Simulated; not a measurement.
# Sr on Pd(111): the work function

The potential energy of an electron, averaged over planes parallel to the surface, for a clean slab of Pd(111) and one with Sr on its upper face (LDA). Zero is each slab's Fermi level.

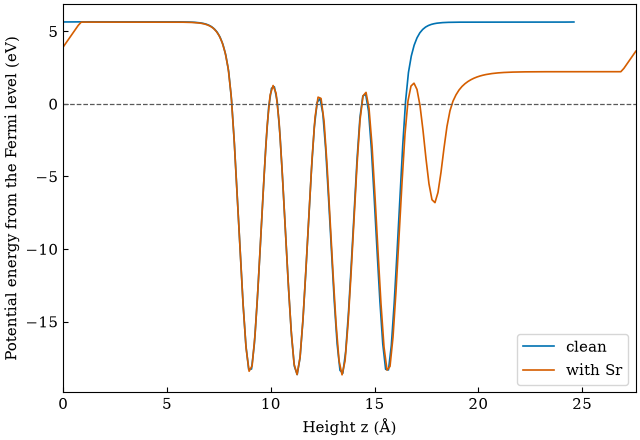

There is one Sr atom to 26.2 Å² of surface. Sr lowers the work function of the covered face from 5.63 to 2.21 eV; the bare lower face of the same slab stays at 5.63 eV. A drop means that the layer carries a dipole with its positive end outwards, of 0.49 e Å for each adsorbate. The slopes at the cell's edges are the counter-step of the dipole correction.

Values given without a source come from calculations.

Measured cost of the runs behind these results (LDA, cutoff 420 eV), all on 4 threads of Arm Neoverse V1, shared host:

| run | formula | atoms | k-mesh | wall time |
| --- | --- | --- | --- | --- |
| relaxation of atoms | Pd | 4 | 12×12×1 | 14 s |
| relaxation of atoms and DOS | SrPd16 | 17 | 6×6×1 | 5.1 min |
